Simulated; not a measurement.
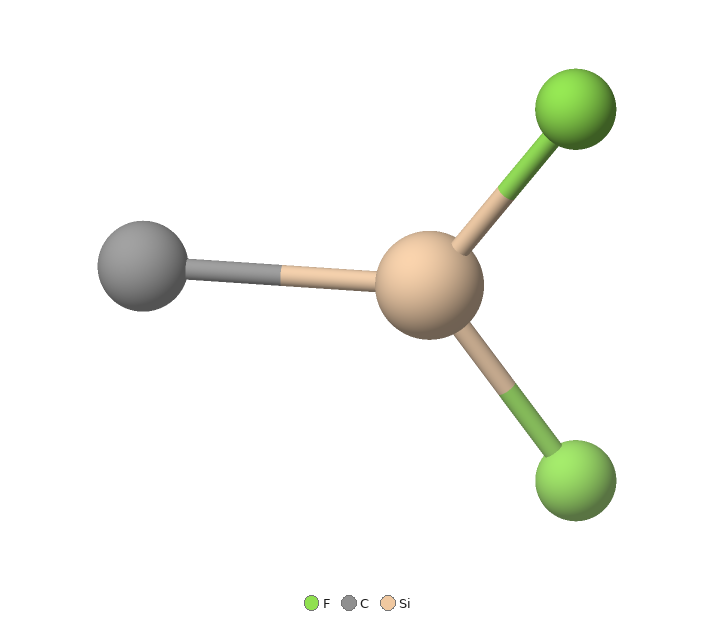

Ball-and-stick drawing of a structure. Every bond is drawn as one stick, whatever its order.

What does the picture show?

The molecule is CF₂Si. The point group is C2v. All atoms lie on one plane. Coordination: 1 Si trigonal planar.

The parts below concern this one geometry. Atoms keep their numbers from picture to picture. The computed structure is the end point of a PBE0-D4/def2-TZVP optimisation. No frequency run is at hand to confirm it as a minimum.

### Shape

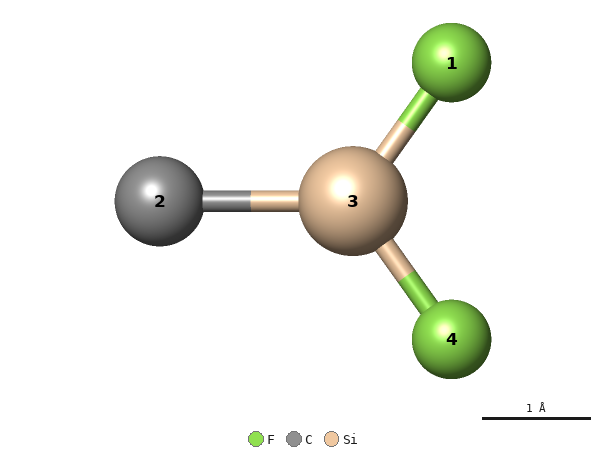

Atoms carry their numbers in the input. No frequency run is at hand to confirm it as a minimum.

List the bonds and their lengths.

```
  bond  length (Å)
F1–Si3       1.576
C2–Si3       1.794
Si3–F4       1.576
```

### Dipole moment

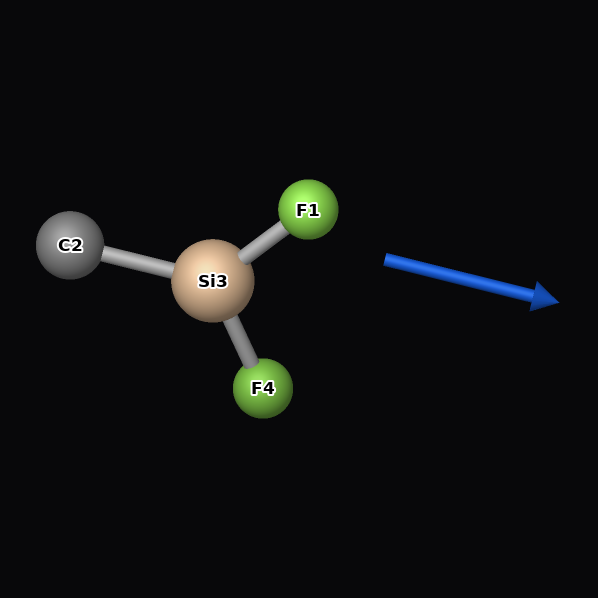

The arrow beside the molecule shows the direction of the dipole moment, from the negative to the positive end (its length means nothing). No frequency run is at hand to confirm it as a minimum. Method: RKS PBE0-D4/def2-TZVP.

> Estimate the dipole moment.

1.69 D; it points from the side of C2 to the side of F1, F4 (the outermost atoms at the two ends).

### Electronic properties

No frequency run is at hand to confirm it as a minimum. Properties computed with RKS PBE0-D4/def2-TZVPP.

Predict the main results.

- HOMO energy (Kohn–Sham orbital): −7.06 eV
- LUMO energy (Kohn–Sham orbital): −4.59 eV
- HOMO–LUMO gap: 2.47 eV

### Charges

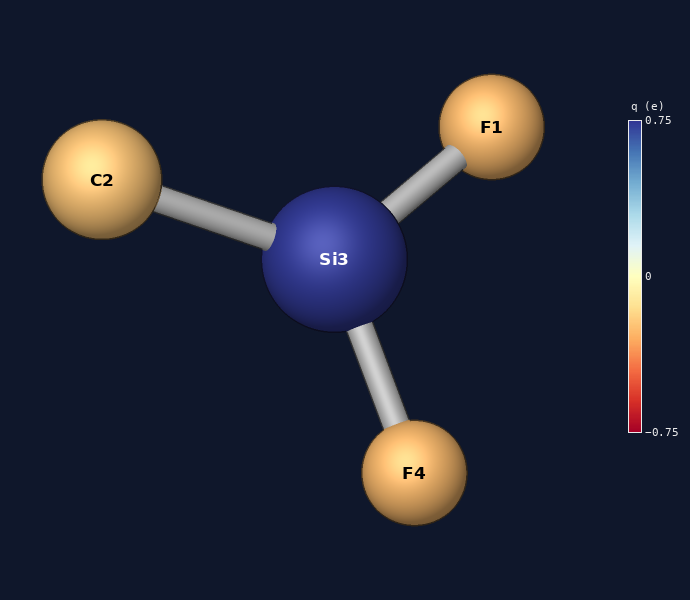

Atoms are coloured by their Mulliken charges. No frequency run is at hand to confirm it as a minimum. Level of theory: RKS PBE0-D4/def2-TZVP.

List the Mulliken charges.

```
atom  value (e)
  F1      −0.25
  C2      −0.23
 Si3       0.73
  F4      −0.25
```

Mulliken values depend strongly on the basis set and can even reverse the polarity of a bond.

Wall times with 4 atoms in the input: PBE0-D4/def2-TZVPP, 2.1 s; PBE0-D4/def2-TZVP, 14 s. They ran on 2 threads of Arm Neoverse V1. Launch command: `dft run in.yaml --threads 2 --pin off --events-out ev --progress --plain --max-ram 4352MiB`. Each time covers all that its run computed. The hosts were shared with other jobs. The program was a development build.
